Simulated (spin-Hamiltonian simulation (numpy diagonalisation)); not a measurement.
# VO²⁺ at 3.5, 9.5 and 94 GHz

Powder spectra of the vanadyl ion VO²⁺, simulated with one spin Hamiltonian at three microwave frequencies and drawn against g in place of the field. Parameters: spin S = 1/2; g⊥ = 1.9699 and g∥ = 1.9528; A(⁵¹V) = −206, −180 and −460 MHz along x, y and z. The lines are 3 mT wide (peak to peak).

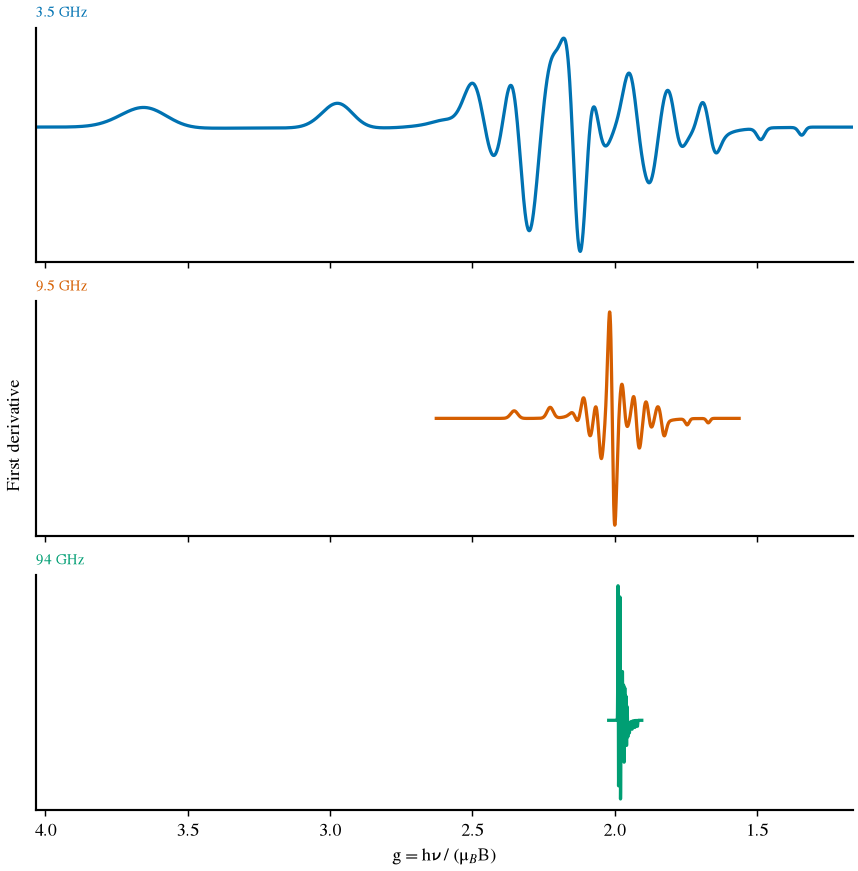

On this scale the two ends of the g tensor, 1.9699 and 1.9528, stay in place. In field they move apart in proportion to the frequency: 1.11 mT at 3.5 GHz and 29.9 mT at 94 GHz. The hyperfine splitting by ⁵¹V is about the same in field at each frequency, so on the g scale it shrinks as the frequency grows.
